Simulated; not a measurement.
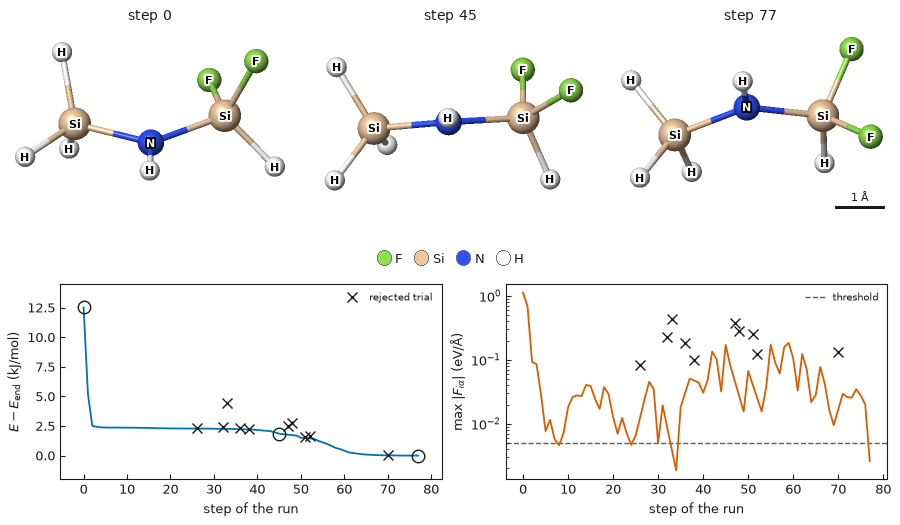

Frames of a relaxation of Si2NH5F2, marked on the history of the run. A ball-and-stick model, seen from a free direction.

The start comes from PBE-D4/def2-SVP.

Computed with RKS PBE0-D4/def2-TZVP.

The input:
```yaml
crystal:
  periodic: [false, false, false]
  atoms:
    - {symbol: F, position_ang: [-0.677917, 0.122748, 1.973853]}
    - {symbol: Si, position_ang: [-0.773176, 1.163235, 0.722066]}
    - {symbol: F, position_ang: [0.106631, 2.472997, 1.129034]}
    - {symbol: N, position_ang: [-0.113187, 0.303137, -0.608511]}
    - {symbol: Si, position_ang: [0.719759, -1.258596, -0.534939]}
    - {symbol: H, position_ang: [-2.172346, 1.636839, 0.539713]}
    - {symbol: H, position_ang: [-0.150662, 0.743206, -1.532425]}
    - {symbol: H, position_ang: [1.153386, -1.563265, -1.941033]}
    - {symbol: H, position_ang: [-0.192311, -2.347851, -0.046185]}
    - {symbol: H, position_ang: [1.924923, -1.211951, 0.361628]}
basis:
  gaussian: {orbitals: def2-TZVP}
hamiltonian: {xc: pbe0, dispersion: d4}
relax: {f_tol: 0.005, max_steps: 150}
```

Launched with:
```bash
dft run in.yaml --threads 4 --pin off --events-out ev --progress --plain --max-ram 10444MiB
```

Describe the path.

H7 moves most after the best rigid fit: 1.85 Å. By element the largest moves are H 1.85 Å, F 1.59 Å, N 0.74 Å, Si 0.23 Å. Near-neighbour distances that change, for instance: F1–Si2 1.631 → 1.588 Å, N4–Si5 1.772 → 1.735 Å, Si2–N4 1.716 → 1.693 Å, Si2–H6 1.488 → 1.469 Å. Among the angles between lasting bonds that change: F1–Si2–N4 104.7° → 112.2°, N4–Si5–H8 106.0° → 110.9°, N4–Si5–H9 111.5° → 106.8°. Among other motions, groups turn about Si2–N4 by about 120°, N4–Si5 by about 60°. Over 67 accepted moves (77 points after the start) the energy falls by 12.5 kJ/mol. Largest force component: 1.1 eV/Å at the start, 0.0026 eV/Å at the end. The line search rejected the trial steps at points 26, 32, 33, 36, 38, 47, 48, 51 and more of the run, counted from 0. The forces were under the threshold at step 8 (counted from 0), but the run went on from there. From step 0 to 45: H7 moves most (1.12 Å), energy −10.7 kJ/mol. From step 45 to 77: F1 moves most (1.01 Å), energy −1.85 kJ/mol.

| step | E − E(0), kJ/mol | largest force component, eV/Å | note |
| --- | --- | --- | --- |
| 0 | 0.00 | 1.1271 |  |
| 1 | -7.29 | 0.6824 |  |
| 2 | -10.00 | 0.0930 |  |
| 3 | -10.08 | 0.0856 |  |
| 4 | -10.13 | 0.0283 |  |
| 5 | -10.15 | 0.0077 |  |
| 6 | -10.15 | 0.0115 |  |
| 7 | -10.15 | 0.0057 |  |
| 8 | -10.15 | 0.0046 |  |
| 9 | -10.15 | 0.0071 |  |
| 10 | -10.16 | 0.0182 |  |
| 14 | -10.17 | 0.0407 |  |
| 17 | -10.20 | 0.0170 |  |
| 21 | -10.22 | 0.0070 |  |
| 24 | -10.23 | 0.0047 |  |
| 28 | -10.24 | 0.0452 |  |
| 31 | -10.25 | 0.0194 |  |
| 35 | -10.28 | 0.0182 |  |
| 38 | -10.30 | 0.0992 | rejected |
| 42 | -10.42 | 0.1348 |  |
| 45 | -10.67 | 0.1713 |  |
| 49 | -10.83 | 0.0156 |  |
| 52 | -10.90 | 0.1246 | rejected |
| 56 | -11.53 | 0.0906 |  |
| 59 | -11.97 | 0.1852 |  |
| 63 | -12.35 | 0.0710 |  |
| 66 | -12.45 | 0.0774 |  |
| 70 | -12.45 | 0.1347 | rejected |
| 73 | -12.51 | 0.0256 |  |
| 77 | -12.52 | 0.0026 |  |

The PBE0-D4/def2-TZVP relaxation behind this (10 atoms in its input) took 3.5 min on 4 threads of Arm Neoverse V2. The host was shared with other jobs. The program was a development build.
